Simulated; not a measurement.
# The 2H-WS2 bilayer (2H stacking) between two gates

Wanted: Fermi level and gate voltage of the 2H-WS2 bilayer (2H stacking) as it is charged.

Main program and level: unnamed code; plane-wave DFT, PBE-D3(BJ), built-in PAW.

### 1. Set-up

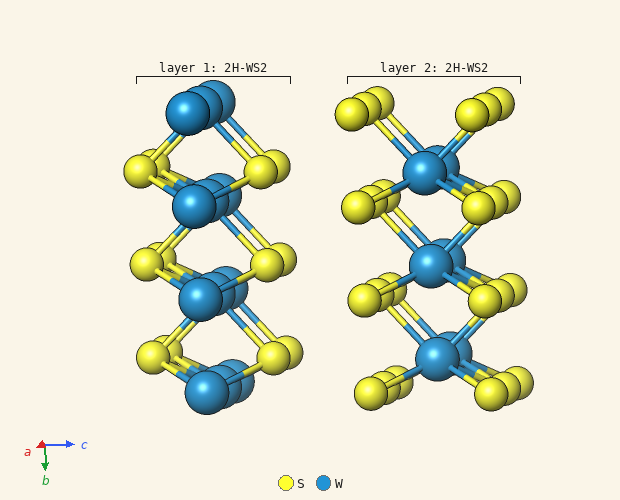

The starting structure, seen from the side, with the c axis across the page (sulfur yellow, tungsten blue). 2×3×1 cells are drawn. Bonds to atoms that aren't drawn are left out. Some periodic images of atoms are drawn too.

The cell holds 6 atoms: 4 S and 2 W. Cell: a = 3.180 Å, b = 3.180 Å, c = 27.951 Å, α = 90.0°, β = 90.0°, γ = 120.0°. Regions: layer 1: 2H-WS2, 3 atoms (2 S and 1 W); layer 2: 2H-WS2, 3 atoms (2 S and 1 W). Vacuum lies along c.

### 2. Relaxation

The starting cell is a guess, so the in-plane lattice and the atoms are relaxed first, with the slab cut off from its images along the normal. The program lengthens the vector along the normal by itself, so c and the volume that it reports differ from the typed ones.

File input.yaml:

```yaml
crystal:
  lattice:
    - [3.18, 0.0, 0.0]
    - [-1.59, 2.753960784, 0.0]
    - [0.0, 0.0, 27.9512404648]
  atoms:
    - { symbol: S, position: [0.3333333333, 0.6666666667, 0.3219892874] }
    - { symbol: W, position: [0.0, 0.0, 0.3841622031] }
    - { symbol: S, position: [0.3333333333, 0.6666666667, 0.4463351188] }
    - { symbol: S, position: [0.0, 0.0, 0.5536648812] }
    - { symbol: W, position: [0.3333333333, 0.6666666667, 0.6158377969] }
    - { symbol: S, position: [0.0, 0.0, 0.6780107126] }
  periodic: [true, true, false]
kpoints:
  mp_grid: { grid: [12, 12, 1] }
hamiltonian:
  xc: pbe
  dispersion: d3bj
scf:
  occupations: { method: fermi_dirac, width: 0.05 }
  convergence: { dr2_threshold: 1.0e-09 }
relax:
  f_tol: 0.004
  max_steps: 90
  cell: {}
output:
  write_potential: true
  write_density: true
  volumetric_format: npy
```

Started as:

```
$ dft run input.yaml --threads 8 --pin off --max-ram 12288MiB --backend cpu --events-out ev --progress --plain --runs-dir out
```

Numbers of over 12 decimals in the logs are rounded to 6 here.

Log:

```text
Warning: crystal.periodic: the lattice vector that does not repeat stood 0.000° off the slab's normal, 27.951 Å along it as the deck builds it. The run solves the slab on a vector along the normal, 43.702 Å long, with every atom where it was (on the deck's vector they left 18.00 Å outside them, and the widest stretch free of ions among them is 3.00 Å). A fractional position that the run reports is one of the run's ce [...]
Warning: relax.cell: scf.convergence.dr2_threshold = 1e-9 eV is looser than the 1.50734076403e-10 eV advised for a relaxation that steers and ends on the stress (1e-10 eV for each atom of the cell: 6, times the square of relax.cell.stress_2d_tol = 0.05 N/m over 20.0 Å (the atoms' height at the walk's start and 5 Å past either face), 2.506e-2 GPa, over a crystal's default 0.05). What an SCF threshold leaves in a stress goes as its square root, and in the free energy as the threshold itself, and one threshold admits the most on a small cell: [figures from the program's tests cut] Set scf.convergence.dr2_threshold to 1.50734076403e-10 eV or tighter. [rest of the remark cut]
crystal.periodic: the lattice vector that does not repeat stood 0.000° off the slab's normal, 27.951 Å along it as the deck builds it. The run solves the slab on a vector along the normal, 43.702 Å long, with every atom where it was (on the deck's vector they left 18.00 Å outside them, and the widest stretch free of ions among them is 3.00 Å). A fractional position that the run reports is one of the run's cell, which [...]
Engine: dft, aarch64-unknown-linux-gnu
Pseudopotentials: kind: paw
Pseudopotential: S, paw, valence charge 6, recommended cutoff 420 eV (normal), S.paw
Pseudopotential: W, paw, valence charge 14, recommended cutoff 420 eV (normal), W.paw
Functional definition: PBE
  parameter kappa = 0.804
  parameter beta = 0.066725
  exchange = pbe_x(kappa = kappa, mu = beta*pi^2/3)
  correlation = pbe_c(beta = beta)
Crystal: 6 atoms, lattice volume = 382.729 Å³
Basis set: ecut = 420 eV, 7527 PW (Γ), exchange–correlation on 48×48×600 points (8 copies of the dense FFT grid, shifted against one another)
Bands: 32, of which v1, the nominal top of the filled ones, is band 26 counted from 1 (25 counted from 0)
Symmetry: 12 space group operations
Space group: P-3m1 (ITA 164), of the structure as read, at distance tolerance 7.3e-5 Å
k-points: 19 of 144
Non-local potential: S, projectors of the file, l = 0: 2, l = 1: 2, l = 2: 2
Non-local potential: W, projectors of the file, l = 0: 3, l = 1: 2, l = 2: 2, l = 3: 1
PAW form: soft (Blöchl's): semilocal exchange-correlation on the pseudo side does not see the compensation charge
PAW one-centre angular grid: S, 110 points (default); XC on 64 Gauss nodes
PAW one-centre angular grid: W, 590 points (default); XC on 64 Gauss nodes
Initial density: superposition of atomic densities (neutral atoms: chi_scale 0, normalization atom), corrected by the library's trained network
Initial wavefunctions: pseudopotential atomic-orbital guess
Functional: x = pbe(κ = 0.804, μ = 0.219515), c = pbe(β = 0.066725)
SCF iter   1: F=—  HF=-24383.988088 eV  |F-HF|=—  |Δ(HF+E_count)|=         —  Δρ=2.90e-3  dr2=7.75e-2  ethr=1.77e-3  ⟨swp⟩=11.9  Hψ=4310  notcnv=0
preconditioner: auto → Resta (q_TF=auto, 1.956 Å⁻¹)  ε∞=3.2  [insulator: Δε(μ)=1.178 eV  Ē_g=7.694 eV  σ=0.050 eV  W_gap=1.00  n_scr=26 (ndim 8)  ℏωp=11.4 eV  f_vac=0.688  D(μ)=0.00/eV (n_scr^D=0)  ε∞_Penn≈3.2  vacuum switching on, ρ_ref=4.3e-3 e/Å³]
SCF iter   2: F=—  HF=-24384.003577 eV  |F-HF|=—  |Δ(HF+E_count)|=   1.55e-2  Δρ=2.27e-3  dr2=1.27e-1  ethr=1.49e-4  ⟨swp⟩=4.4  Hψ=1518  notcnv=0  defer=17
SCF iter   3: F=—  HF=-24383.995967 eV  |F-HF|=—  |Δ(HF+E_count)|=   7.61e-3  Δρ=1.17e-3  dr2=3.72e-3  ethr=1.49e-4  ⟨swp⟩=2.7  Hψ=926  notcnv=0  defer=17
SCF iter   4: F=—  HF=-24383.999129 eV  |F-HF|=—  |Δ(HF+E_count)|=   3.16e-3  Δρ=2.76e-4  dr2=8.06e-4  ethr=7.15e-6  ⟨swp⟩=3.4  Hψ=1331  notcnv=0  defer=17
SCF iter   5: F=—  HF=-24383.999069 eV  |F-HF|=—  |Δ(HF+E_count)|=   5.97e-5  Δρ=8.97e-5  dr2=7.93e-5  ethr=1.55e-6  ⟨swp⟩=2.9  Hψ=1018  notcnv=0  defer=17
SCF iter   6: F=—  HF=-24383.999095 eV  |F-HF|=—  |Δ(HF+E_count)|=   2.59e-5  Δρ=3.13e-5  dr2=5.66e-6  ethr=1.53e-7  ⟨swp⟩=3.3  Hψ=1258  notcnv=0  defer=15
SCF iter   7: F=—  HF=-24383.999095 eV  |F-HF|=—  |Δ(HF+E_count)|=   1.97e-7  Δρ=8.44e-6  dr2=7.24e-7  ethr=1.09e-8  ⟨swp⟩=3.2  Hψ=1225  notcnv=0  defer=15
SCF iter   8: F=—  HF=-24383.998886 eV  |F-HF|=—  |Δ(HF+E_count)|=   2.09e-4  Δρ=2.66e-6  dr2=6.75e-8  ethr=1.39e-9  ⟨swp⟩=2.9  Hψ=1184  notcnv=0  defer=15
SCF iter   9: F=—  HF=-24383.998886 eV  |F-HF|=—  |Δ(HF+E_count)|=   3.96e-9  Δρ=5.09e-7  dr2=1.16e-9  ethr=1.30e-10  ⟨swp⟩=3.5  Hψ=1323  notcnv=0  defer=15
SCF iter  10: F=-24383.998887 eV  HF=-24383.998887 eV  |F-HF|=3.89e-10  |Δ(HF+E_count)|=   2.94e-9  Δρ=9.67e-8  dr2=5.46e-11  ethr=1.92e-12  ⟨swp⟩=12.7  Hψ=5353  notcnv=0
SCF 1 converged in 10 iterations: F = -24383.998887 eV  dr2 = 5.46e-11
  greatest PAW one-centre occupation: 1.000 electrons in one spin orbital (limit 2), on the W atom at site 4 (counted from 0), in its partial waves of l = 0
relax step   1: F+E_penalty+E_count = -24383.99888650 eV  Δ(F+E_penalty+E_count) = +0.000e0 eV  max|allowed force component| = 2.684e0 eV/Å  Δτ_max = 0.0000 Å  P = -12.920 N/m  Ω = 382.729 Å³  fix = [c, alpha, beta]  reactions: c -0.000 N/m  (10 SCF iters, accepted)
Crystal: 6 atoms, lattice volume = 378.693 Å³
Basis set: ecut = 420 eV, 7299 PW (Γ), exchange–correlation on 48×48×600 points (8 copies of the dense FFT grid, shifted against one another)
Initial density: handed on by an earlier stage of this run
Initial wavefunctions: those handed on with the density
iter 1 solved again at ethr=9.20e-4 eV; its pass at ethr=3.10e-3 eV (dr2=4.78e-1 eV) is discarded
SCF iter   1: F=—  HF=-24385.044655 eV  |F-HF|=—  |Δ(HF+E_count)|=         —  Δρ=8.99e-3  dr2=5.26e-1  ethr=9.20e-4  ⟨swp⟩=2.0  Hψ=5205  notcnv=0
eigensolver tolerance schedule calibrated: the retry pair's looser diagonalisation under-reported the residual by θ = 0.09 (0.17/decade); ethr = c·dr2/N_el runs at the constant in force after the calibration composes with the one it found (an armed cap, an earlier calibration), c = 3.5e-2
preconditioner: auto → Resta (q_TF=auto, 1.960 Å⁻¹)  ε∞=2.9  [insulator: Δε(μ)=1.371 eV  Ē_g=8.410 eV  σ=0.050 eV  W_gap=1.00  n_scr=26 (ndim 8)  ℏωp=11.4 eV  f_vac=0.699  D(μ)=0.00/eV (n_scr^D=0)  ε∞_Penn≈2.9  vacuum switching on, ρ_ref=5.1e-3 e/Å³]
[...]
SCF iter   4: F=—  HF=-24385.001125 eV  |F-HF|=—  |Δ(HF+E_count)|=   4.45e-3  Δρ=8.58e-4  dr2=4.73e-3  ethr=1.46e-4  ⟨swp⟩=3.4  Hψ=1078  notcnv=0  defer=4
SCF iter   5: F=—  HF=-24385.000891 eV  |F-HF|=—  |Δ(HF+E_count)|=   2.33e-4  Δρ=4.30e-4  dr2=5.50e-4  ethr=9.10e-6  ⟨swp⟩=3.4  Hψ=1260  notcnv=0  defer=4
SCF iter   6: F=—  HF=-24385.001349 eV  |F-HF|=—  |Δ(HF+E_count)|=   4.58e-4  Δρ=5.28e-4  dr2=1.49e-3  ethr=1.06e-6  ⟨swp⟩=3.5  Hψ=1436  notcnv=0  defer=2  recentre
SCF iter   7: F=—  HF=-24385.000829 eV  |F-HF|=—  |Δ(HF+E_count)|=   5.20e-4  Δρ=1.61e-4  dr2=6.96e-5  ethr=1.06e-6  ⟨swp⟩=3.0  Hψ=1393  notcnv=0  defer=2
SCF iter   8: F=—  HF=-24385.000897 eV  |F-HF|=—  |Δ(HF+E_count)|=   6.81e-5  Δρ=4.54e-5  dr2=5.36e-6  ethr=1.34e-7  ⟨swp⟩=3.0  Hψ=1255  notcnv=0  defer=2
SCF iter   9: F=—  HF=-24385.000897 eV  |F-HF|=—  |Δ(HF+E_count)|=   8.87e-8  Δρ=7.35e-6  dr2=1.82e-7  ethr=1.03e-8  ⟨swp⟩=3.0  Hψ=1362  notcnv=0  defer=2
SCF iter  10: F=—  HF=-24385.000684 eV  |F-HF|=—  |Δ(HF+E_count)|=   2.13e-4  Δρ=1.64e-6  dr2=1.42e-8  ethr=3.50e-10  ⟨swp⟩=3.3  Hψ=1457  notcnv=0  defer=2
SCF iter  11: F=—  HF=-24385.000684 eV  |F-HF|=—  |Δ(HF+E_count)|=   1.37e-9  Δρ=3.29e-7  dr2=1.94e-9  ethr=2.73e-11  ⟨swp⟩=3.3  Hψ=1370  notcnv=0  defer=2
SCF iter  12: F=—  HF=-24385.000684 eV  |F-HF|=—  |Δ(HF+E_count)|=  5.35e-10  Δρ=2.43e-7  dr2=1.68e-9  ethr=1.92e-12  ⟨swp⟩=13.6  Hψ=5476  notcnv=0
SCF iter  13: F=-24385.000684 eV  HF=-24385.000684 eV  |F-HF|=1.78e-10  |Δ(HF+E_count)|=  1.89e-10  Δρ=1.03e-7  dr2=1.49e-10  ethr=1.92e-12  ⟨swp⟩=9.5  Hψ=4572  notcnv=0
SCF 3 converged in 13 iterations: F = -24385.000684 eV  dr2 = 1.49e-10
relax step   3: F+E_penalty+E_count = -24385.00068423 eV  Δ(F+E_penalty+E_count) = -6.141e-2 eV  max|allowed force component| = 1.428e-1 eV/Å  Δτ_max = 0.1923 Å  P = -0.241 N/m  Ω = 376.328 Å³  energy of the carried Pulay correction = +2.724e-4 eV  fix = [c, alpha, beta]  reactions: c -0.000 N/m  (13 SCF iters, accepted)
[...]
relax step   4: F+E_penalty+E_count = -24384.99878227 eV  Δ(F+E_penalty+E_count) = +1.902e-3 eV  max|allowed force component| = 4.454e-2 eV/Å  Δτ_max = 0.1137 Å  P = +0.184 N/m  Ω = 377.099 Å³  energy of the carried Pulay correction = +2.394e-4 eV  fix = [c, alpha, beta]  (11 SCF iters, rejected (line search))
[...]
relax step   5: F+E_penalty+E_count = -24385.00423412 eV  Δ(F+E_penalty+E_count) = -3.550e-3 eV  max|allowed force component| = 7.056e-3 eV/Å  Δτ_max = 0.0376 Å  P = +0.045 N/m  Ω = 377.009 Å³  energy of the carried Pulay correction = +2.433e-4 eV  fix = [c, alpha, beta]  reactions: c +0.000 N/m  (10 SCF iters, accepted)
[...]
relax step   6: F+E_penalty+E_count = -24385.00431521 eV  Δ(F+E_penalty+E_count) = -8.109e-5 eV  max|allowed force component| = 1.723e-3 eV/Å  Δτ_max = 0.0103 Å  P = +0.012 N/m  Ω = 377.143 Å³  energy of the carried Pulay correction = +2.375e-4 eV  fix = [c, alpha, beta]  reactions: c +0.000 N/m  (9 SCF iters, accepted)
Initial wavefunctions: pseudopotential atomic-orbital guess (no wavefunctions were taken with the density)
iter 1 solved again at ethr=1.22e-7 eV; its pass at ethr=3.10e-3 eV (dr2=6.32e-5 eV) is discarded
SCF iter   1: F=—  HF=-24385.004208 eV  |F-HF|=—  |Δ(HF+E_count)|=         —  Δρ=1.29e-5  dr2=9.11e-8  ethr=1.22e-7  ⟨swp⟩=7.0  Hψ=7975  notcnv=0
preconditioner: auto → Resta (q_TF=auto, 1.961 Å⁻¹)  ε∞=2.9  [insulator: Δε(μ)=1.352 eV  Ē_g=8.428 eV  σ=0.050 eV  W_gap=1.00  n_scr=26 (ndim 8)  ℏωp=11.5 eV  f_vac=0.705  D(μ)=0.00/eV (n_scr^D=0)  ε∞_Penn≈2.9  vacuum switching on, ρ_ref=5.2e-3 e/Å³]
SCF iter   2: F=—  HF=-24385.004050 eV  |F-HF|=—  |Δ(HF+E_count)|=   1.58e-4  Δρ=6.54e-6  dr2=2.47e-8  ethr=1.75e-10  ⟨swp⟩=5.0  Hψ=2063  notcnv=0
SCF iter   3: F=—  HF=-24385.004050 eV  |F-HF|=—  |Δ(HF+E_count)|=   1.56e-8  Δρ=1.60e-6  dr2=2.62e-8  ethr=4.74e-11  ⟨swp⟩=3.0  Hψ=1283  notcnv=0
SCF iter   4: F=-24385.004050 eV  HF=-24385.004050 eV  |F-HF|=1.42e-10  |Δ(HF+E_count)|=   3.06e-9  Δρ=3.68e-7  dr2=1.39e-10  ethr=1.92e-12  ⟨swp⟩=16.1  Hψ=6797  notcnv=0
SCF 7 converged in 4 iterations: F = -24385.004050 eV  dr2 = 1.39e-10
relax step   7: F+E_penalty+E_count = -24385.00404999 eV  Δ(F+E_penalty+E_count) = +2.652e-4 eV  max|allowed force component| = 1.724e-3 eV/Å  Δτ_max = 0.0000 Å  P = +0.016 N/m  Ω = 377.143 Å³  fix = [c, alpha, beta]  reactions: c +0.000 N/m  stress off target by 1.57e-2 N/m on what of the cell is left free  SCF on the basis re-selected at this cell (its energy is not comparable with the rows above)  (4 SCF iters)
basis re-selected at this cell: Δ(F+E_penalty+E_count) = +2.652e-4 eV, ΔP = +0.004 N/m vs the last step (what re-selecting the basis moved, of the pressure what is left beyond the Pulay correction that the steps carried, after the strain that the cell walked since its last selection, with what the two solves' SCF thresholds leave and, on support functions, any second-order correction that the steps lacked; it is no m [...]
SCF converged after 4 iterations
Free energy (F): -24385.004050 eV
Harris-Foulkes:  -24385.004050 eV  (|F-HF|=1.42e-10)
Internal energy: -24385.004050 eV  (E = F + TS)
E sigma→0 (E₀):  -24385.004050 eV
Entropy (-TS):   -0.000000 eV (-0.000 meV/atom)
Fermi energy:    -4.633455 eV
--- Per-component energies (eV) ---
  E_band       = -1244.904944
  E_kinetic    = 1333.576538
  E_local      = -206297.845253  (includes V_loc(G=0)·N_el)
  E_nonlocal   = 114.699203
  E_hartree    = 102352.751371
  E_xc         = -924.726005
  E_vxc        = -830.615236  (∫ρ·V_xc dr)
  E_paw        = -19526.293651  (= ΣΔE_a)
  E_vpaw       = -270.222632  (= ΣTr[D̂ρ^β])
  E_aug_tail   = -0.000125  (compensation charges beyond the density's cutoff)
  E_ewald      = 98565.050914
  E_disp       = -2.217044  (pairwise vdW)
  E_smearing   = -0.000000  (= −TS)
  E_closure    = -0.000000  (closes the sum)
  Σ components = -24385.004050   (vs F -24385.004050, Δ=0.00e0)
--- Forces (eV/Å), atoms counted from 1 ---
  atom   1  S      0.00000000     0.00000000     0.00061099
  atom   2  W      0.00000000    -0.00000000    -0.00172403
  atom   3  S     -0.00000000     0.00000000    -0.00016541
  atom   4  S      0.00000000    -0.00000000     0.00016541
  atom   5  W      0.00000000     0.00000000     0.00172403
  atom   6  S      0.00000000    -0.00000000    -0.00061099
  max |Σ_I F_I| component: 1.85e-17 eV/Å
--- 2D stress c σ (N/m, compression-positive) ---
        0.015683       0.000000       0.000000
        0.000000       0.015683      -0.000000
        0.000000      -0.000000       0.000000
  P = ½ c Tr σ = 0.0157 N/m
--- Band table (eV; the first three rows and the last of 19) ---
  k-point 0: bands = [... 22 lower, -7.2436, -7.2436, -6.0172, -5.2666, -2.7686, -2.7686, -2.7507, -2.7507, ... 2 higher]
  k-point 1: bands = [... 22 lower, -7.2021, -6.8949, -6.0355, -5.4342, -2.8995, -2.8672, -2.8540, -2.7979, ... 2 higher]
  k-point 2: bands = [... 22 lower, -7.2871, -6.8878, -6.1929, -5.9503, -3.4202, -3.1254, -3.0246, -2.8824, ... 2 higher]
  k-point 18: bands = [... 22 lower, -8.0862, -8.0862, -5.7603, -5.6399, -3.7600, -3.7600, -2.7685, -2.0923, ... 2 higher]
  the weakly bound empty levels are not read free of the cell's end (no_gap_told)
--- Relaxed structure (6 steps of the walk, 5 accepted, 1 SCFs on fresh bases) ---
  F+E_penalty+E_count = -24385.00404999 eV   max|allowed force component| = 1.724e-3 eV/Å   (the final SCF, on the basis selected at the relaxed cell)
  cell:  # Å, volume = 377.1428 Å³
    - [3.156709, 0, 0]
    - [-1.578354, 2.733790, 0]
    - [0, 0, 43.702481]
  atoms:
    - { symbol: S, position: [0.333333, 0.666667, 0.214138] }
    - { symbol: W, position: [-4.3965362061382976e-17, -2.775557561562891e-17, 0.250213] }
    - { symbol: S, position: [0.333333, 0.666667, 0.286243] }
    - { symbol: S, position: [-4.6653881997240217e-17, -2.775557561562891e-17, 0.353337] }
    - { symbol: W, position: [0.333333, 0.666667, 0.389367] }
    - { symbol: S, position: [-5.042985786988974e-17, -2.775557561562891e-17, 0.425442] }
```

Run time: 19 s. Hardware: 8 threads of Arm Neoverse V2, shared host; peak memory 1.1 GiB.

The steps of the relaxation:

```csv
step,energy less that of the first step (eV),largest force component (eV/Å),volume (Å³)
1,0.0000,2.6840,382.73
2,-0.9404,0.6520,378.69
3,-1.0018,0.1428,376.33
4,-0.9999,0.0445,377.10
5,-1.0053,0.0071,377.01
6,-1.0054,0.0017,377.14
7*,-1.0052,0.0017,377.14
```

Relaxation steps marked * repeat the geometry before them on a plane-wave basis chosen anew for their cell, so energy and pressure can jump there. Relaxation step 4 was tried and not accepted.

Forces are held to the 12 operations that the run works with; a distortion that breaks them can't arise in this run.

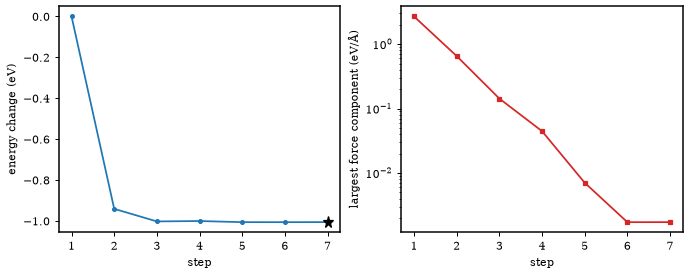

Energy and largest force along the relaxation. Stars mark steps on a basis chosen anew.

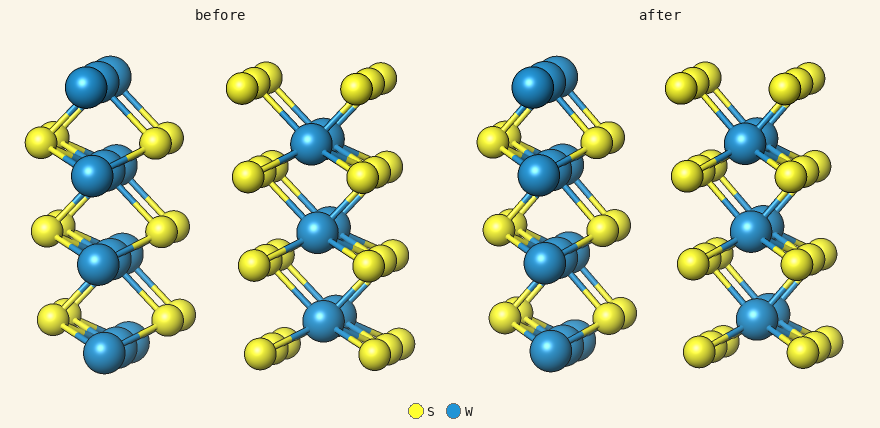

The structure before and after the relaxation, drawn at the same scale. Bonds to atoms that aren't drawn are left out.

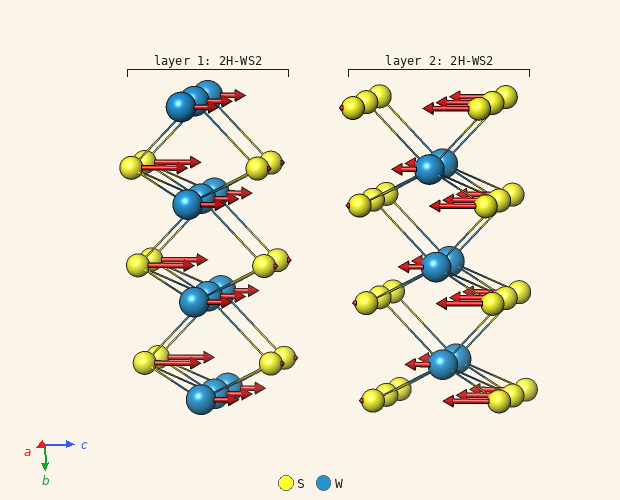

Displacements in the relaxation, exaggerated, measured against the changing cell; the longest in the cell stands for 0.36 Å. Bonds to atoms that aren't drawn are left out. 2×3×1 cells are drawn. Some periodic images of atoms are drawn too.

```csv
cell as run,before,after,change
a (Å),3.180,3.157,-0.7 %
b (Å),3.180,3.157,-0.7 %
```

The atoms that moved most (Å, along periodic axes as changes of fractional coordinates times the final cell, across vacuum about the mean position):

```csv
atom,dx,dy,dz,length
S1,0.000,0.000,0.358,0.358
S6,0.000,0.000,-0.358,0.358
W5,0.000,0.000,-0.197,0.197
W2,0.000,0.000,0.197,0.197
S3,0.000,0.000,0.034,0.034
S4,0.000,0.000,-0.034,0.034
```

The relaxed structure:

```xyz
6
Lattice="3.1567 0.0000 0.0000 -1.5784 2.7338 0.0000 0.0000 0.0000 43.7025" Properties=species:S:1:pos:R:3
S     0.0000    1.8225    9.3584
W     0.0000    0.0000   10.9349
S     0.0000    1.8225   12.5095
S     0.0000    0.0000   15.4417
W     0.0000    1.8225   17.0163
S     0.0000    0.0000   18.5929
```

The lattice constant a goes from 3.180 to 3.157 Å.

(Continued in part 2 of 3.)

[Logs are printed without paths, hosts, clocks, repeated set-up lines and the standing remarks that a program may print on its own settings, such as how far it seeks lower states.]

[Hosts, paths, dates, database ids (printed as entryN), source tags and the programs' standing remarks are cut or masked in the printed files.]

[Maps of the electrostatic potential energy from the program leave out the sawtooth potential of an applied field or a dipole correction, so their vacuum need not be flat; planar profiles and work functions include it.]
